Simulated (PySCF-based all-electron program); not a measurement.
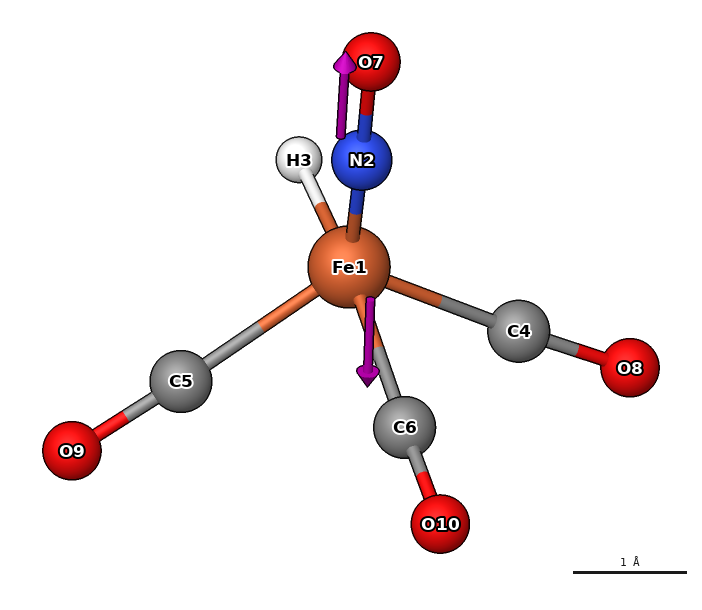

Arrows show the forces on the atoms, 0.04 Å of arrow for 1 eV/Å; forces under a tenth of the largest aren't drawn. Charge 0, singlet. Level of theory: PBE, all-electron, scalar-relativistic (Koelling-Harmon), large uncontracted Gaussian sets (PySCF-based all-electron program).

Which bond do the forces act along most?

Fe1–N2, now 1.336 Å: the forces push its atoms apart, so a first step downhill lengthens it.

List the force components in the frame of the picture (x right, y up, z towards the viewer), in eV/Å.

```
atom     Fx      Fy      Fz
 Fe1  −0.69  −19.85  −13.31
  N2   1.17   19.23   14.73
  H3   0.05   −0.23    0.05
  C4  −0.07    0.55   −2.12
  C5  −1.15    0.39   −1.82
  C6   0.13   −0.08    0.45
  O7   0.32    0.31    1.35
  O8   0.41   −0.10    0.33
  O9  −0.15   −0.18    0.49
 O10  −0.03   −0.06   −0.15
```
